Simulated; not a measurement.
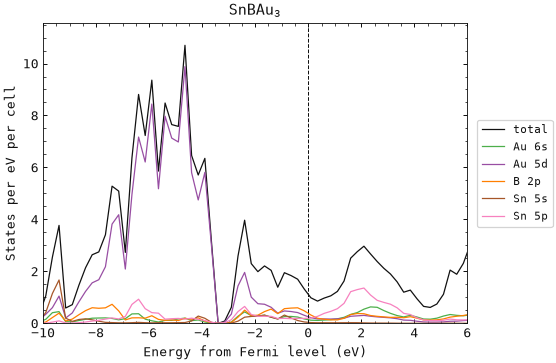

Density of states. Energies are counted from the Fermi level. The partial curves are projected on Löwdin-orthogonalised atomic shells.

Structure: SnBAu₃, space group P1, 5 atoms in the cell.

Computed with an electronic-structure code: DFT with r2SCAN, PAW plane waves, no spin polarisation, 4×4×4 k mesh, 500 eV cutoff, Gaussian smearing of 0.1 eV.

Question: What is the density of states at the Fermi level?

Answer: It is a metal. The density of states at the Fermi level is about 1.2 per eV and cell (mean within 0.25 eV), or 0.23 per atom.

Question: Where is the centre of the Au 5d band?

Answer: Over the range shown, the centre of the Au 5d weight lies 5.2 eV below the Fermi level, and the shell is essentially full.

The structure was built from a prototype or by substitution, so it need not be a known phase. The atoms aren't at rest in this cell (largest force 2.2 eV/Å), so the relaxed material can differ. The cell is at 19 GPa in this functional. Spin-orbit coupling is left out, which matters for Au.

Run time: the run behind this (5 atoms in its input) took 33 s (wall time) on 2 threads (processor not recorded). The program was a development build.
